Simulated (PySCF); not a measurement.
## Run report: C6H9O (charge −1), geometry relaxation

- system: C6H9O, charge −1
- method: PBE0-D3(BJ)/ma-def2-SVP geometry optimisation, gas phase (PySCF 2.14.0)

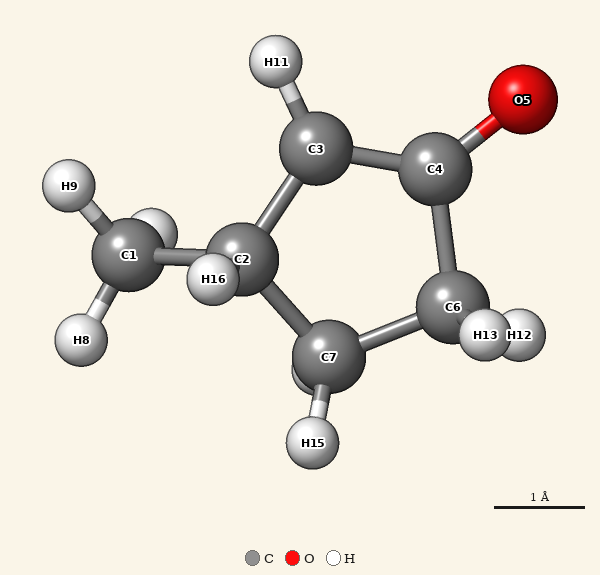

**Figure 1.** The input geometry (ball-and-stick view, seen at a tilt; atoms are numbered from 1 in the order of the input). Bond lengths as drawn: C–C 1.36 to 1.56 Å, C–H 1.08 to 1.11 Å and C–O 1.26 Å.

### Results in brief

```json
{"quantity": "outcome", "value": "converged"}
{"quantity": "total energy", "value": "−308.732002 hartree"}
{"quantity": "point group", "value": "C1"}
{"quantity": "hardware", "value": "1 CPU thread, shared host"}
{"quantity": "wall time", "value": "69 s"}
{"quantity": "peak memory", "value": "0.69 GiB"}
```

### Input
```
{"job": {"xc": "PBE0", "basis": "ma-def2-SVP", "d3": "d3bj", "grid": 1, "kind": "geom"}, "charge": -1, "multiplicity": 1}
C      2.050755     0.170823     0.081726
C      0.643314     0.225401    -0.524540
C     -0.222457     1.307167     0.048158
C     -1.498240     0.915072     0.308317
O     -2.491701     1.541013     0.768174
C     -1.612852    -0.584269    -0.102882
C     -0.166754    -1.049323    -0.230965
H      2.617900    -0.679102    -0.307503
H      2.598412     1.083522    -0.153228
H      1.988070     0.081147     1.165322
H      0.156505     2.309962     0.176852
H     -2.184038    -1.164047     0.627699
H     -2.137743    -0.648101    -1.063176
H      0.166672    -1.467692     0.723635
H     -0.028204    -1.820336    -0.999211
H      0.773712     0.331684    -1.622710
```

The first line tells a small driver script what to run in PySCF; the rest is the geometry in Å.

Launch command:
```bash
OMP_NUM_THREADS=1 python <driver script> task.json out
```

### What the program printed
```
step   0  E = -308.72944337  max force = 0.027114
step   1  E = -308.73187218  max force = 0.002682
step   2  E = -308.73194618  max force = 0.000506
step   3  E = -308.73197099  max force = 0.001166
step   4  E = -308.73197707  max force = 0.001185
step   5  E = -308.73199331  max force = 0.000442
step   6  E = -308.73200239  max force = 0.000388
optimisation converged
```

### Trajectory as extended XYZ (Å, eV, eV/Å), 7 frames, from step=0 to step=6
```
16
Properties=species:S:1:pos:R:3:forces:R:3 step=0 energy=-8400.95606
C     2.0508    0.1708    0.0817   -0.5192  -0.0355  -0.4826
C     0.6433    0.2254   -0.5245    0.1737   0.0793   0.4814
C    -0.2225    1.3072    0.0482    1.3241  -0.1881  -0.3798
C    -1.4982    0.9151    0.3083   -1.3943  -0.4800   0.3618
O    -2.4917    1.5410    0.7682   -0.1230  -0.0637  -0.0230
C    -1.6128   -0.5843   -0.1029    0.3816   0.3306   0.1142
C    -0.1668   -1.0493   -0.2310   -0.2507   0.3047  -0.2197
H     2.6179   -0.6791   -0.3075    0.3016  -0.3307  -0.1634
H     2.5984    1.0835   -0.1532    0.2899   0.3594  -0.0466
H     1.9881    0.0811    1.1653   -0.0480  -0.0177   0.4750
H     0.1565    2.3100    0.1769    0.0545   0.5772   0.0911
H    -2.1840   -1.1641    0.6277   -0.2697  -0.0796   0.2021
H    -2.1377   -0.6481   -1.0632   -0.2542  -0.0066  -0.2756
H     0.1667   -1.4677    0.7236    0.1493  -0.1263   0.2999
H    -0.0282   -1.8203   -0.9992    0.1224  -0.2651  -0.1716
H     0.7737    0.3317   -1.6227    0.0622  -0.0578  -0.2632
16
Properties=species:S:1:pos:R:3:forces:R:3 step=1 energy=-8401.02215
C     2.0756    0.1576   -0.0089    0.0491   0.0076   0.0866
C     0.6377    0.2375   -0.5129    0.0212  -0.0477  -0.1213
C    -0.2042    1.3038    0.1152    0.0627   0.1379   0.0470
C    -1.5119    0.8997    0.3655   -0.1079   0.0177   0.0569
O    -2.5111    1.5076    0.8329    0.0601  -0.0398  -0.0508
C    -1.6177   -0.5741   -0.0882   -0.1002  -0.0757   0.0218
C    -0.1720   -1.0386   -0.2076    0.0657  -0.0750  -0.0065
H     2.6328   -0.6923   -0.4506   -0.0387   0.0228  -0.0200
H     2.6349    1.0812   -0.2420   -0.0236  -0.0266   0.0013
H     2.0766    0.0414    1.0905    0.0220   0.0014  -0.0374
H     0.1432    2.3345    0.2531   -0.0203  -0.0332  -0.0091
H    -2.2233   -1.1632    0.6244    0.0225   0.0338  -0.0355
H    -2.1479   -0.6132   -1.0618    0.0241   0.0224   0.0332
H     0.1673   -1.4373    0.7678   -0.0117   0.0360  -0.0310
H    -0.0073   -1.8382   -0.9571   -0.0030   0.0284   0.0106
H     0.7097    0.3434   -1.6299   -0.0221  -0.0100   0.0544
16
Properties=species:S:1:pos:R:3:forces:R:3 step=2 energy=-8401.02416
C     2.0805    0.1605   -0.0443   -0.0002   0.0040   0.0260
C     0.6299    0.2437   -0.5126    0.0149  -0.0114   0.0053
C    -0.2024    1.3007    0.1498   -0.0205   0.0045  -0.0019
C    -1.5110    0.8895    0.3981    0.0169  -0.0018   0.0105
O    -2.5103    1.4887    0.8721    0.0067   0.0009  -0.0083
C    -1.6163   -0.5797   -0.0748   -0.0012  -0.0056   0.0076
C    -0.1682   -1.0386   -0.2049    0.0007  -0.0022  -0.0031
H     2.6234   -0.6819   -0.5156   -0.0133   0.0131  -0.0092
H     2.6316    1.0877   -0.2796   -0.0101  -0.0088  -0.0028
H     2.1117    0.0287    1.0519    0.0121  -0.0058  -0.0113
H     0.1392    2.3323    0.2877   -0.0043  -0.0074  -0.0018
H    -2.2211   -1.1774    0.6285    0.0012  -0.0017  -0.0011
H    -2.1459   -0.6006   -1.0482    0.0076   0.0047   0.0047
H     0.1784   -1.4318    0.7688    0.0002   0.0062  -0.0065
H    -0.0033   -1.8352   -0.9563   -0.0019   0.0072  -0.0053
H     0.6724    0.3623   -1.6276   -0.0087   0.0042  -0.0029
16
Properties=species:S:1:pos:R:3:forces:R:3 step=3 energy=-8401.02484
C     2.0828    0.1679   -0.0876   -0.0197   0.0036  -0.0133
C     0.6195    0.2544   -0.5132   -0.0029   0.0077   0.0312
C    -0.2020    1.2936    0.1914   -0.0390  -0.0385  -0.0249
C    -1.5071    0.8727    0.4459    0.0600  -0.0061  -0.0103
O    -2.5035    1.4601    0.9388   -0.0168   0.0122   0.0144
C    -1.6130   -0.5877   -0.0544    0.0282   0.0221  -0.0070
C    -0.1646   -1.0373   -0.2127   -0.0204   0.0219   0.0126
H     2.6118   -0.6603   -0.5972    0.0067   0.0013  -0.0028
H     2.6221    1.1021   -0.3197    0.0022   0.0064  -0.0006
H     2.1498    0.0106    1.0029    0.0025  -0.0086   0.0084
H     0.1336    2.3262    0.3343    0.0029   0.0036   0.0058
H    -2.2093   -1.2017    0.6413   -0.0027  -0.0142   0.0105
H    -2.1511   -0.5871   -1.0228   -0.0065  -0.0041  -0.0054
H     0.1985   -1.4387    0.7511    0.0061  -0.0135   0.0031
H    -0.0058   -1.8216   -0.9777   -0.0023  -0.0026  -0.0082
H     0.6296    0.3955   -1.6260    0.0017   0.0086  -0.0135
16
Properties=species:S:1:pos:R:3:forces:R:3 step=4 energy=-8401.02500
C     2.0818    0.1840   -0.1517   -0.0247   0.0027  -0.0374
C     0.6032    0.2731   -0.5178   -0.0113   0.0172   0.0417
C    -0.2008    1.2801    0.2512   -0.0385  -0.0470  -0.0380
C    -1.4966    0.8422    0.5242    0.0609  -0.0102  -0.0213
O    -2.4840    1.4074    1.0582   -0.0259   0.0182   0.0214
C    -1.6068   -0.6014   -0.0222    0.0379   0.0321  -0.0146
C    -0.1606   -1.0343   -0.2362   -0.0279   0.0291   0.0221
H     2.5947   -0.6177   -0.7166    0.0202  -0.0085   0.0016
H     2.6032    1.1314   -0.3693    0.0104   0.0153   0.0047
H     2.1961   -0.0162    0.9275   -0.0059  -0.0086   0.0176
H     0.1278    2.3122    0.4107    0.0095   0.0096   0.0134
H    -2.1820   -1.2435    0.6655   -0.0023  -0.0187   0.0153
H    -2.1686   -0.5687   -0.9764   -0.0174  -0.0078  -0.0086
H     0.2335   -1.4614    0.7037    0.0093  -0.0241   0.0077
H    -0.0183   -1.7918   -1.0308   -0.0016  -0.0090  -0.0067
H     0.5698    0.4534   -1.6244    0.0072   0.0098  -0.0190
16
Properties=species:S:1:pos:R:3:forces:R:3 step=5 energy=-8401.02545
C     2.0806    0.1870   -0.1566   -0.0104   0.0012  -0.0177
C     0.6015    0.2753   -0.5206   -0.0082   0.0082   0.0164
C    -0.2019    1.2791    0.2518   -0.0142  -0.0161  -0.0199
C    -1.4948    0.8391    0.5309    0.0227  -0.0042  -0.0096
O    -2.4804    1.4026    1.0713   -0.0110   0.0056   0.0114
C    -1.6059   -0.6034   -0.0173    0.0160   0.0153  -0.0086
C    -0.1607   -1.0338   -0.2413   -0.0118   0.0130   0.0118
H     2.5965   -0.6100   -0.7257    0.0107  -0.0042   0.0007
H     2.6001    1.1372   -0.3679    0.0050   0.0087   0.0044
H     2.1953   -0.0198    0.9216   -0.0042  -0.0043   0.0076
H     0.1277    2.3103    0.4163    0.0058   0.0041   0.0085
H    -2.1742   -1.2488    0.6737    0.0008  -0.0066   0.0079
H    -2.1754   -0.5713   -0.9671   -0.0103  -0.0062  -0.0029
H     0.2392   -1.4673    0.6937    0.0051  -0.0129   0.0015
H    -0.0226   -1.7873   -1.0406   -0.0018  -0.0036  -0.0033
H     0.5669    0.4598   -1.6269    0.0056   0.0021  -0.0081
16
Properties=species:S:1:pos:R:3:forces:R:3 step=6 energy=-8401.02569
C     2.0797    0.1866   -0.1506    0.0071   0.0009   0.0090
C     0.6027    0.2741   -0.5234    0.0022  -0.0048  -0.0114
C    -0.2027    1.2805    0.2418    0.0074   0.0199  -0.0030
C    -1.4946    0.8422    0.5239   -0.0198   0.0017   0.0119
O    -2.4794    1.4081    1.0645    0.0085  -0.0085  -0.0036
C    -1.6063   -0.6024   -0.0179   -0.0107  -0.0063   0.0011
C    -0.1618   -1.0338   -0.2426    0.0081  -0.0052  -0.0024
H     2.6026   -0.6100   -0.7146   -0.0041   0.0031  -0.0013
H     2.6002    1.1378   -0.3564   -0.0033  -0.0024   0.0027
H     2.1854   -0.0205    0.9290    0.0005   0.0006  -0.0052
H     0.1296    2.3109    0.4084    0.0003  -0.0041   0.0020
H    -2.1708   -1.2458    0.6789    0.0033   0.0078  -0.0013
H    -2.1807   -0.5770   -0.9654    0.0014  -0.0027   0.0038
H     0.2386   -1.4692    0.6917   -0.0008   0.0011  -0.0060
H    -0.0256   -1.7887   -1.0414   -0.0021   0.0050  -0.0009
H     0.5746    0.4561   -1.6308    0.0020  -0.0060   0.0048
```

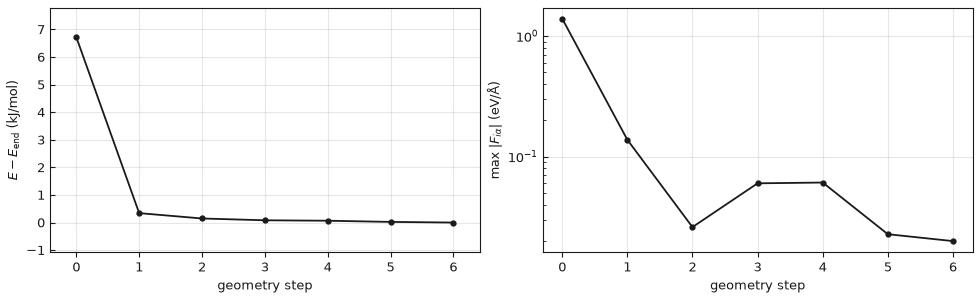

**Figure 2.** Progress of the relaxation, step by step (steps are counted from 0).

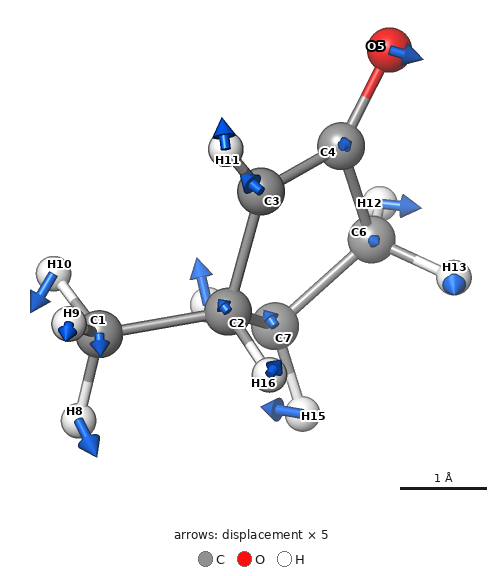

**Figure 3.** The starting structure with the displacements as blue arrows, magnified 5 times (ball-and-stick view, seen at a tilt). The two geometries are laid on each other by the best rigid fit. The largest moves after the best rigid fit, 0.12 Å, are those of H14 and H15. Largest moves by element: H 0.12 Å, O 0.08 Å, C 0.08 Å. Among the contacts that change: C3–C4 1.360 → 1.393 Å, C3–H11 1.080 → 1.095 Å, C1–H10 1.089 → 1.104 Å, C1–H8 1.093 → 1.107 Å. Among the angles that change: C2–C3–H11 120.9° → 123.1°. The energy falls by 6.72 kJ/mol in 6 geometry steps. Largest force component: 1.4 eV/Å at the start, 0.02 eV/Å at the end. (Atoms are counted from 1 in the order of the input.)

Hardware used: one thread of Intel Xeon Platinum 8488C. The machine was shared with other jobs.
